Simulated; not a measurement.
# Structure of ScI₃

ScI₃, orthorhombic, space group Imma (No. 74), with a = 7.989 Å, b = 10.637 Å and c = 7.382 Å. Cell and atoms were relaxed with PBEsol.

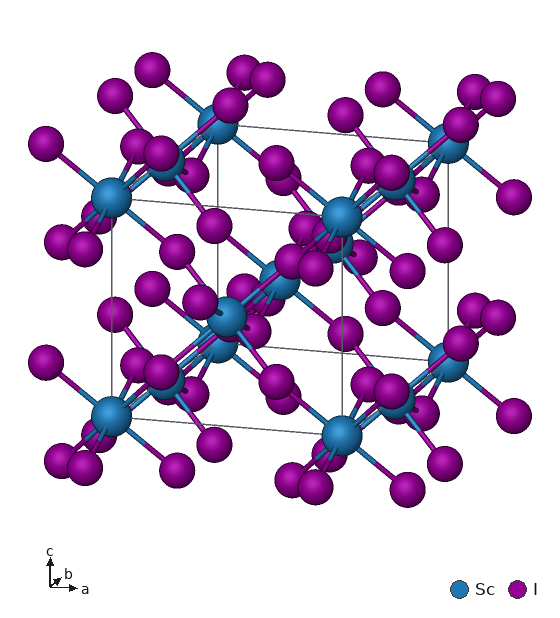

Thin lines mark the conventional cell. Atoms beyond the cell are drawn where they complete the neighbours of those inside.

Each Sc has six I neighbours, 2.83–2.88 Å away, at the corners of an octahedron. The ScI₆ octahedra share corners with one another. Each I is bound to two Sc. Taken together, the bonds run through the whole crystal in three dimensions.

The conventional cell holds 4 formula units in 627.3 Å³, which makes a density of 4.51 g/cm³. The structure was constructed for the calculation and doesn't come from an experiment.

Run time: 25 s on 4 threads of Intel Xeon 6975P-C (Granite Rapids), shared host (cell relaxation, PBEsol, ScI3, 8 atoms, k-mesh 6×6×6, cutoff 420 eV).
